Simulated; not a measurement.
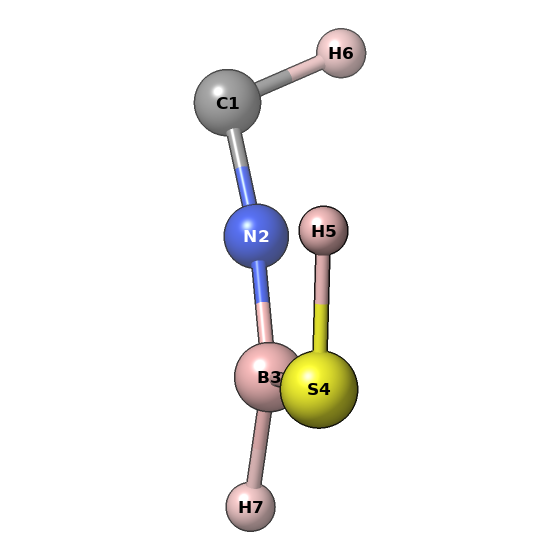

B3 lies behind S4. The molecule seen a little off the S4–B3 bond, S4 in front. Depth is shown by fading: the farther an atom, the more it takes the colour of the background. The species has charge −1 and is a spin singlet. The computed structure is the end point of a PBE0-D4/def2-TZVPD optimisation. No frequency run is at hand to confirm it as a minimum.

### What is the torsion angle H5–S4–B3–N2? The sign is positive where the front bond must turn clockwise to cover the back bond.

3°, synperiplanar (eclipsed).

A run of the PBE0-D4/def2-TZVPD calculation behind this (7 atoms in its input) needed 34 s of wall time on 2 threads of Arm Neoverse V2. The host was shared with other jobs. The program was a development build.
